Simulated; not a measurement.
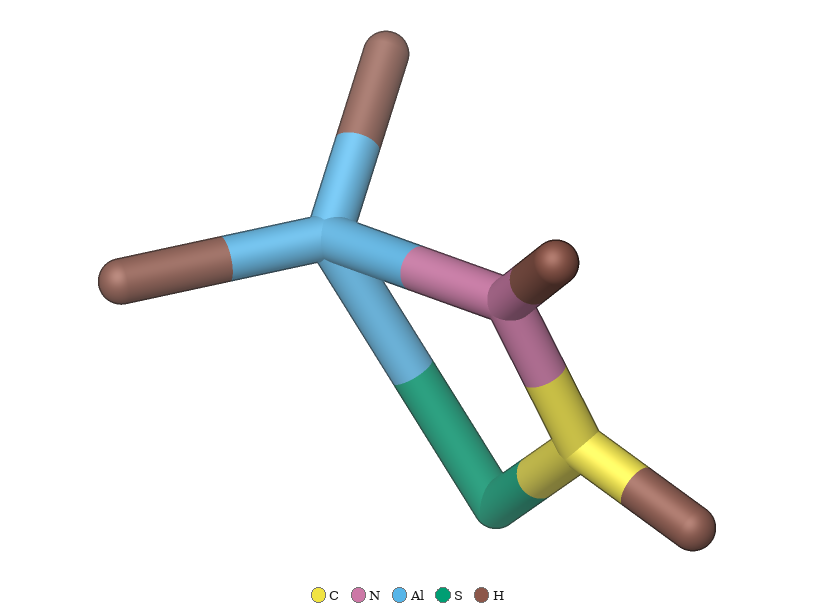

Source: calculation with the program.

Every bond is drawn as one stick, whatever its order.

Question: Give the formula.

Answer: CH4AlNS, 8 atoms: 1 carbon, 4 hydrogen, 1 aluminium, 1 nitrogen and 1 sulfur.

Question: How many bonds of each kind are drawn?

Answer: 2 Al–H, 1 C–N, 1 C–H, 1 Al–N, 1 C–S, 1 Al–S, 1 N–H. Sticks follow a distance rule.

Question: Which point group does it belong to?

Answer: Cs.

Timing: the run behind this (8 atoms in its input) took 11 s of wall time on 2 threads of Intel Xeon 6975P-C. The host was shared, and the program was a development build.
